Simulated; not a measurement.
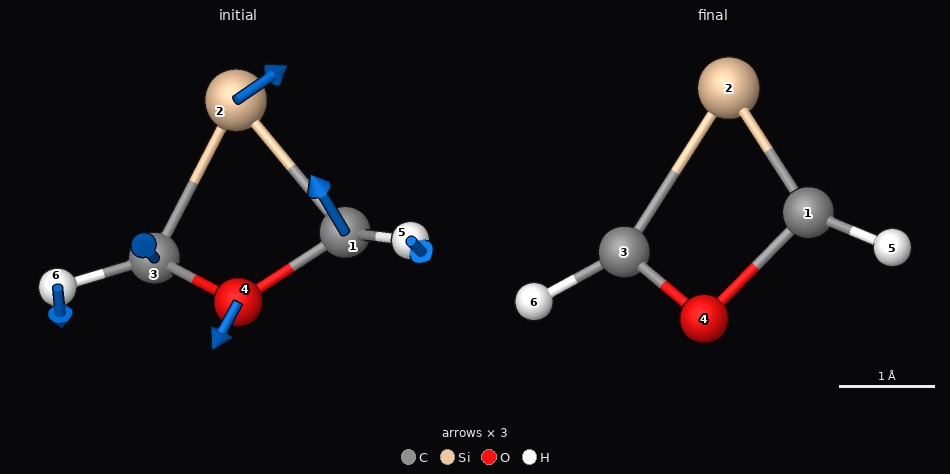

The structure of C2H2OSi before (left) and after (right) a relaxation, at one scale. The blue arrows give the displacements, 3 times their true length.

A ball-and-stick model, seen from a free direction.

Theory: RKS PBE0-D4/def2-TZVP.

Input file:
```yaml
crystal:
  periodic: [false, false, false]
  atoms:
    - {symbol: C, position_ang: [-0.385040, 0.539720, -0.893560]}
    - {symbol: Si, position_ang: [1.342330, -0.156100, -0.631820]}
    - {symbol: C, position_ang: [0.449420, -0.011980, 1.019310]}
    - {symbol: O, position_ang: [-0.693440, -0.038990, 0.292150]}
    - {symbol: H, position_ang: [-1.130080, 0.348780, -1.658770]}
    - {symbol: H, position_ang: [0.416810, -0.681430, 1.872700]}
basis:
  gaussian: {orbitals: def2-TZVP}
hamiltonian: {xc: pbe0, dispersion: d4}
relax: {f_tol: 0.005, max_steps: 200}
```

Launched with:
```bash
dft run in.yaml --threads 2 --pin off --events-out ev --progress --plain --max-ram 4352MiB
```

Q: Describe what moved and what it gained.

A: C1 moves most after the best rigid fit: 0.30 Å. By element the largest moves are C 0.30 Å, Si 0.26 Å, H 0.21 Å, O 0.20 Å. Near-neighbour distances that change, for instance: Si2–O4 2.239 → 2.568 Å, C1–O4 1.355 → 1.567 Å, Si2–C3 1.883 → 2.054 Å, C1–Si2 1.881 → 1.768 Å. Bond angles that change, for instance: Si2–C1–H5 131.6° → 149.4°, Si2–C3–H6 131.1° → 147.3°, Si2–C1–O4 85.9° → 100.5°. The energy falls by 64.5 kJ/mol in 25 accepted moves (29 points after the start). The largest force component goes from 0.99 to 0.0034 eV/Å. The line search rejected the trial steps at points 5, 10, 19, 28 of the run, counted from 0. Cost: 76 s on 2 threads of Arm Neoverse V1, with other jobs on the host.
